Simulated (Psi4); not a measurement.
**Excited-state calculation of SiH$_{2}$S$_{2}$**

System: SiH$_{2}$S$_{2}$, SMILES S[Si]S.
Method: TDDFT (BHLYP)/aug-cc-pVDZ, RKS (Psi4 1.11).

The geometry comes from this level: PBE0-D4/def2-TZVP.

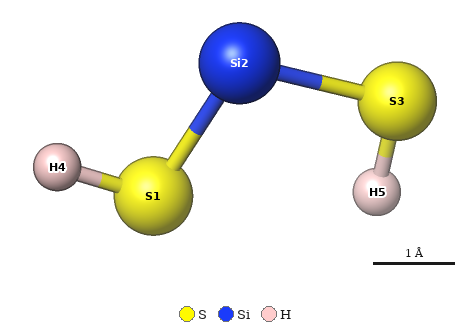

Figure 1. The structure (ball-and-stick view, seen at a tilt; atoms are numbered from 1 in the order of the input).

## Results in brief

```tsv
quantity	value
outcome	converged
total energy	−1087.114055 hartree
basis functions	99
HOMO	−8.08 eV
LUMO	−1.38 eV
dipole moment	1.08 D
lowest excitation	3.86 eV
hardware	1 thread of Intel Xeon (Granite Rapids), 12 GiB of memory available, shared host
wall time	53 s
peak memory	0.88 GiB
```

## The input (calc.in)
```python
memory 1600 MB

molecule {
  0 1
  S     -0.640700    -1.023800    -0.541200
  Si    -0.655200     0.968900     0.237800
  S      1.426500     1.117300     0.734200
  H     -1.954700    -1.042200    -0.825100
  H      1.874100    -0.093900     0.352900
  symmetry c1
}

set {
  basis aug-cc-pVDZ
  puream true
  scf_type pk
  dft_radial_points 99
  dft_spherical_points 590
  d_convergence 1e-10
  e_convergence 1e-10
  save_jk true
}

from psi4.driver.procrouting.response.scf_response import tdscf_excitations
energy_value, wavefunction = energy('bhhlyp', return_wfn=True)
states = tdscf_excitations(wavefunction, states=4, tda=False)
print_variables()
```

Launch command:
```bash
psi4 -i calc.in -o calc.out -n 1
```

## Output
```
Psi4 1.11 release

   => Loading Basis Set <=

    Name: AUG-CC-PVDZ
    Role: ORBITAL
    Keyword: BASIS

         ---------------------------------------------------------
                                   SCF
                              RKS Reference
                        1 Threads,   1525 MiB Core
         ---------------------------------------------------------

  ==> Geometry <==

    Molecular point group: c1
    Full point group: C1

    Geometry (in Angstrom), charge = 0, multiplicity = 1:

       Center              X                  Y                   Z               Mass
    ------------   -----------------  -----------------  -----------------  -----------------
         S           -0.712151724532    -1.331999424883    -0.672646233429    31.972071174400
         SI          -0.726651724532     0.660700575117     0.106353766571    27.976926534650
         S            1.355048275468     0.809100575117     0.602753766571    31.972071174400
         H           -2.026151724532    -1.350399424883    -0.956546233429     1.007825032230
         H            1.802648275468    -0.402099424883     0.221453766571     1.007825032230

  Running in c1 symmetry.

  Rotational constants: A =      0.41043  B =      0.09618  C =      0.07792 [cm^-1]
  Rotational constants: A =  12304.28775  B =   2883.41284  C =   2335.99162 [MHz]
  Nuclear repulsion =  175.698373892507874

  Charge       = 0
  Multiplicity = 1
  Electrons    = 48
  Nalpha       = 24
  Nbeta        = 24

  ==> Algorithm <==

  SCF Algorithm Type is PK.
  DIIS enabled.
  MOM disabled.
  Fractional occupation disabled.
  Guess Type is SAD.
  Energy threshold   = 1.00e-10
  Density threshold  = 1.00e-10
  Integral threshold = 1.00e-12

  ==> Primary Basis <==

  Basis Set: AUG-CC-PVDZ
    Blend: AUG-CC-PVDZ
    Number of shells: 43
    Number of basis functions: 99
    Number of Cartesian functions: 105
    Spherical Harmonics?: true
    Max angular momentum: 2

  ==> DFT Potential <==

   => LibXC <=

    Version 7.1.2

   => Composite Functional: BHANDHLYP <=

    BHandHLYP Hyb-GGA Exchange-Correlation Functional

    Defined through Gaussian implementation.

    Deriv               =              1
    GGA                 =           TRUE
    Meta                =          FALSE

    Exchange Hybrid     =           TRUE
    MP2 Hybrid          =          FALSE

   => Exchange Functionals <=

    0.5000         Becke 88

   => Exact (HF) Exchange <=

    0.5000               HF

   => Correlation Functionals <=

    1.0000   Lee, Yang & Parr

   => LibXC Density Thresholds  <==

    XC_HYB_GGA_XC_BHANDHLYP:  1.00E-15

   => Molecular Quadrature <=

    Radial Scheme          =       TREUTLER
    Pruning Scheme         =           NONE
    Nuclear Scheme         =       TREUTLER

    Blocking Scheme        =         OCTREE
    BS radius alpha        =              1
    Pruning alpha          =              1
    Radial Points          =             99
    Spherical Points       =            590
    Total Points           =         283593
    Total Blocks           =           2148
    Max Points             =            256
    Max Functions          =             99
    Weights Tolerance      =       1.00E-15

  ==> Integral Setup <==

  Using in-core PK algorithm.
   Calculation information:
      Number of atoms:                   5
      Number of AO shells:              43
      Number of primitives:            173
      Number of atomic orbitals:       105
      Number of basis functions:        99

      Integral cutoff                 1.00e-12
      Number of threads:                 1

  Performing in-core PK
  Using 24507450 doubles for integral storage.
  We computed 445889 shell quartets total.
  Whereas there are 447931 unique shell quartets.

  ==> DiskJK: Disk-Based J/K Matrices <==

    J tasked:                  Yes
    K tasked:                  Yes
    wK tasked:                  No
    Memory [MiB]:              732
    Schwarz Cutoff:          1E-12

  Cached 50.0% of DFT collocation blocks in 0.375 [GiB].

  Minimum eigenvalue in the overlap matrix is 8.4739698865E-04.
  Reciprocal condition number of the overlap matrix is 1.1911119475E-04.
    Using symmetric orthogonalization.

  ==> Pre-Iterations <==

  SCF Guess: Superposition of Atomic Densities via on-the-fly atomic UHF (no occupation information).

   -------------------------
    Irrep   Nso     Nmo
   -------------------------
     A         99      99
   -------------------------
    Total      99      99
   -------------------------

  ==> Iterations <==

                        Total Energy        Delta E     RMS |[F,P]|

   @RKS iter SAD: -1086.76392759660121   -1.08676e+03   0.00000e+00
   @RKS iter   1: -1087.05232527873136   -2.88398e-01   3.07673e-03 DIIS/ADIIS
   @RKS iter   2: -1087.08656456155086   -3.42393e-02   2.11779e-03 DIIS/ADIIS
   @RKS iter   3: -1087.11351438303723   -2.69498e-02   2.46163e-04 DIIS/ADIIS
   @RKS iter   4: -1087.11396791754305   -4.53535e-04   9.60267e-05 DIIS
   @RKS iter   5: -1087.11404960983896   -8.16923e-05   2.39038e-05 DIIS
   @RKS iter   6: -1087.11405452179019   -4.91195e-06   5.93771e-06 DIIS
   @RKS iter   7: -1087.11405488505170   -3.63262e-07   1.68082e-06 DIIS
   @RKS iter   8: -1087.11405492203744   -3.69857e-08   5.32346e-07 DIIS
   @RKS iter   9: -1087.11405492476251   -2.72507e-09   1.60235e-07 DIIS
   @RKS iter  10: -1087.11405492506719   -3.04681e-10   4.33081e-08 DIIS
   @RKS iter  11: -1087.11405492508652   -1.93268e-11   8.15767e-09 DIIS
   @RKS iter  12: -1087.11405492508766   -1.13687e-12   1.34043e-09 DIIS
   @RKS iter  13: -1087.11405492508675    9.09495e-13   2.58484e-10 DIIS
   @RKS iter  14: -1087.11405492508720   -4.54747e-13   8.19488e-11 DIIS
  Energy and wave function converged.

  ==> Post-Iterations <==

   Electrons on quadrature grid:
      Ntotal   =   47.9999999326 ; deviation = -6.735e-08

    Orbital Energies [Eh]
    ---------------------

    Doubly Occupied:

       1A    -90.078698     2A    -90.074244     3A    -67.211512
       4A     -8.352051     5A     -8.347604     6A     -6.208594
       7A     -6.205895     8A     -6.204373     9A     -6.203668
      10A     -6.201198    11A     -6.199266    12A     -5.660572
      13A     -3.923349    14A     -3.921692    15A     -3.919185
      16A     -0.864791    17A     -0.828153    18A     -0.562772
      19A     -0.501825    20A     -0.443866    21A     -0.378068
      22A     -0.363921    23A     -0.320470    24A     -0.296958

    Virtual:

      25A     -0.050590    26A      0.003405    27A      0.003921
      28A      0.019693    29A      0.041537    30A      0.047854
      31A      0.056663    32A      0.064480    33A      0.071290
      34A      0.083432    35A      0.098010    36A      0.103197
      37A      0.104860    38A      0.116171    39A      0.124995
      40A      0.141178    41A      0.146252    42A      0.161111
      43A      0.172215    44A      0.173337    45A      0.205279
      46A      0.210940    47A      0.243537    48A      0.245742
      49A      0.299592    50A      0.301233    51A      0.323156
      52A      0.347327    53A      0.367543    54A      0.380373
      55A      0.387855    56A      0.400238    57A      0.404715
      58A      0.425496    59A      0.434191    60A      0.447058
      61A      0.452284    62A      0.484002    63A      0.493023
      64A      0.518794    65A      0.544348    66A      0.567190
      67A      0.618846    68A      0.622429    69A      0.625353
      70A      0.659999    71A      0.695103    72A      0.727052
      73A      0.748251    74A      0.756543    75A      0.804538
      76A      0.817894    77A      0.838809    78A      0.883199
      79A      0.907504    80A      0.994426    81A      1.022323
      82A      1.070772    83A      1.072458    84A      1.082407
      85A      1.087360    86A      1.096971    87A      1.121867
      88A      1.131716    89A      1.181787    90A      1.242170
      91A      1.265881    92A      1.490490    93A      1.514964
      94A      1.701034    95A      1.710506    96A      1.790027
      97A      1.809460    98A      2.184579    99A      2.200482

    Final Occupation by Irrep:
              A
    DOCC [    24 ]
    NA   [    24 ]
    NB   [    24 ]

  @RKS Final Energy: -1087.11405492508720

   => Energetics <=

    Nuclear Repulsion Energy =            175.6983738925078740
    One-Electron Energy =               -1852.2911173505422084
    Two-Electron Energy =                 626.9493575663019556
    DFT Exchange-Correlation Energy =     -37.4706690333548238
    Empirical Dispersion Energy =           0.0000000000000000
    VV10 Nonlocal Energy =                  0.0000000000000000
    Total Energy =                      -1087.1140549250874301

Computation Completed

Properties will be evaluated at   0.000000,   0.000000,   0.000000 [a0]

Properties computed using the SCF density matrix

 Multipole Moments:

 ------------------------------------------------------------------------------------
     Multipole            Electronic (a.u.)      Nuclear  (a.u.)        Total (a.u.)
 ------------------------------------------------------------------------------------

 L = 1.  Multiply by 2.5417464519 to convert [e a0] to [Debye]
 Dipole X            :         -0.1121011           -0.2084042           -0.3205054
 Dipole Y            :          1.4137487           -1.6423088           -0.2285601
 Dipole Z            :          0.5314257           -0.6886525           -0.1572267
 Magnitude           :                                                    0.4238911

 ------------------------------------------------------------------------------------

	total time  =         18 seconds =       0.30 minutes

******************************************************************************************
**********                               WARNING                                **********
**********       The names of excited state variables changed between 1.5       **********
**********     and 1.6. For a quick solution, remove the symmetry specifier     **********
**********   from the variable name. For full details, see 'Notes on Psivars'   **********
**********                        in the documentation.                         **********
******************************************************************************************

         ---------------------------------------------------------
                         TDSCF excitation energies
         ---------------------------------------------------------

  ==> Options <==

     Residual threshold  : 1.0000e-04
     Initial guess       : denominators
     Reference           : RHF
     Solver type         : RPA (Hamiltonian)

  ==> Requested Excitations <==

      4 singlet states with A symmetry

  ==> Seeking the lowest 4 singlet states with A symmetry

                        Generalized Hamiltonian Solver

  ==> Options <==

    Max number of iterations        = 60
    Eigenvector tolerance           = 1.0000e-04
    Max number of expansion vectors = 800

  => Iterations <=
                              Max[D[value]]     Max[|R|]   # vectors
  HamiltonianSolver iter   1:   2.24574e-01  1.78945e-01     16
  HamiltonianSolver iter   2:   1.28766e-02  4.70117e-02     24
  HamiltonianSolver iter   3:   9.04275e-04  1.77651e-02     32
  HamiltonianSolver iter   4:   1.42031e-04  7.11348e-03     40
  HamiltonianSolver iter   5:   1.85785e-05  2.41687e-03     48
  HamiltonianSolver iter   6:   1.95125e-06  9.24085e-04     56
  HamiltonianSolver iter   7:   1.59181e-07  2.64119e-04     62
  HamiltonianSolver iter   8:   1.43237e-08  8.61634e-05     66      Converged

******************************************************************************************
**********                               WARNING                                **********
**********  Length-gauge rotatory strengths are **NOT** gauge-origin invariant  **********
******************************************************************************************

                                    Excitation Energy         Total Energy        Oscillator Strength             Rotatory Strength
     #   Sym: GS->ES (Trans)        au              eV              au          au (length)    au (velocity)    au (length)    au (velocity)
    ---- -------------------- --------------- --------------- --------------- --------------- --------------- --------------- ---------------
     1        A->A (1 A)       0.14196         3.86299        -1086.97209      0.0221          0.0221         -0.0000         -0.0000
     2        A->A (1 A)       0.18142         4.93676        -1086.93263      0.0495          0.0527          0.0001          0.0001
     3        A->A (1 A)       0.21423         5.82954        -1086.89982      0.0778          0.0803          0.0001          0.0001
     4        A->A (1 A)       0.21567         5.86870        -1086.89838      0.0006          0.0007         -0.0003         -0.0003

Contributing excitations and de-excitations
Only contributions with abs(coeff) > 1.00e-01 will be printed:

Excited State    1 (1 A):   0.14196 au   320.95 nm f = 0.0221
  Sums of squares: Xssq =  1.012178e+00; Yssq =  1.217770e-02; Xssq - Yssq =  1.000000e+00
     24a  ->  25a    -0.994712 (98.945%)

Excited State    2 (1 A):   0.18142 au   251.14 nm f = 0.0495
  Sums of squares: Xssq =  1.004776e+00; Yssq =  4.776171e-03; Xssq - Yssq =  1.000000e+00
     23a  ->  25a    -0.964013 (92.932%)
     24a  ->  26a    -0.187920 ( 3.531%)

Excited State    3 (1 A):   0.21423 au   212.68 nm f = 0.0778
  Sums of squares: Xssq =  1.002692e+00; Yssq =  2.691689e-03; Xssq - Yssq =  1.000000e+00
     22a  ->  25a     0.543364 (29.524%)
     23a  ->  25a    -0.128519 ( 1.652%)
     24a  ->  26a     0.639516 (40.898%)
     24a  ->  27a    -0.128509 ( 1.651%)
     24a  ->  28a    -0.400763 (16.061%)
     24a  ->  29a    -0.173933 ( 3.025%)
     24a  ->  31a     0.161706 ( 2.615%)

Excited State    4 (1 A):   0.21567 au   211.26 nm f = 0.0006
  Sums of squares: Xssq =  1.001588e+00; Yssq =  1.588366e-03; Xssq - Yssq =  1.000000e+00
     21a  ->  25a     0.971400 (94.362%)
     23a  ->  26a     0.140677 ( 1.979%)

******************************************************************************************
**********                               WARNING                                **********
**********       The names of excited state variables changed between 1.5       **********
**********     and 1.6. For a quick solution, remove the symmetry specifier     **********
**********   from the variable name. For full details, see 'Notes on Psivars'   **********
**********                        in the documentation.                         **********
******************************************************************************************

  Variable Map:
  ----------------------------------------------------------------------------
  "CURRENT ENERGY"              =>   -1087.114054925087
  "CURRENT REFERENCE ENERGY"    =>   -1087.114054925087
  "DD SOLVATION ENERGY"         =>       0.000000000000
  "DFT FUNCTIONAL TOTAL ENERGY" =>   -1087.114054925087
  "DFT TOTAL ENERGY"            =>   -1087.114054925087
  "DFT VV10 ENERGY"             =>       0.000000000000
  "DFT XC ENERGY"               =>     -37.470669033355
  "GRID ELECTRONS ALPHA"        =>      23.999999966323
  "GRID ELECTRONS BETA"         =>      23.999999966323
  "GRID ELECTRONS TOTAL"        =>      47.999999932646
  "NUCLEAR REPULSION ENERGY"    =>     175.698373892508
  "ONE-ELECTRON ENERGY"         =>   -1852.291117350542
  "PCM POLARIZATION ENERGY"     =>       0.000000000000
  "PE ENERGY"                   =>       0.000000000000
  "SCF ITERATION ENERGY"        =>   -1087.114054925087
  "SCF ITERATIONS"              =>      14.000000000000
  "SCF TOTAL ENERGY"            =>   -1087.114054925087
  "TWO-ELECTRON ENERGY"         =>     626.949357566302
  "XC GRID RADIAL POINTS"       =>      99.000000000000
  "XC GRID SPHERICAL POINTS"    =>     590.000000000000
  "XC GRID TOTAL POINTS"        =>  283593.000000000000

  Array Variable Map:
  ----------------------------------------------------------------------------
  "CURRENT DIPOLE"              =>      -0.320505351971 ... -0.157226744987 1 by 3
  "SCF DIPOLE"                  =>      -0.320505351971 ... -0.157226744987 1 by 3
  "SCF TOTAL ENERGIES"          =>   -1086.763927596601 ... -1087.114054925087 1 by 15

    Psi4 run time: 0:00:52.27
```

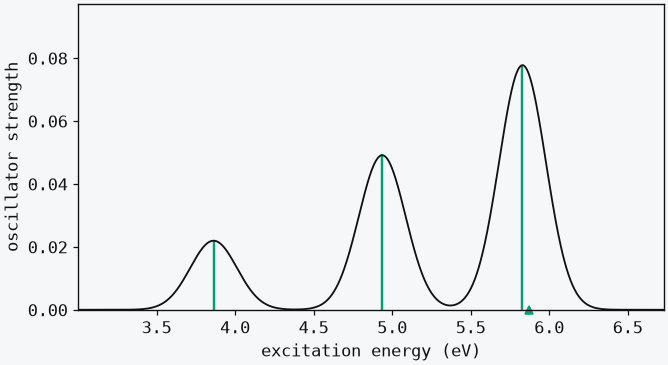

Figure 2. Computed excitations as sticks (degenerate states added up, dark ones marked on the axis), with a Gaussian envelope of 0.35 eV full width at half maximum, scaled to the tallest. Of the 4 states the lowest lies at 3.86 eV (f = 0.022); the strongest line is at 5.83 eV, or 213 nm (f = 0.078).

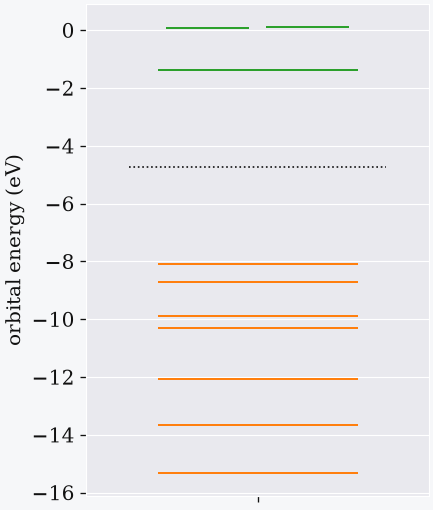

Figure 3. Orbital energies near the frontier; the dotted line parts filled from empty levels, and levels within 0.02 eV of each other stand side by side. Highest filled −8.08 eV, lowest empty −1.38 eV, 6.70 eV apart.
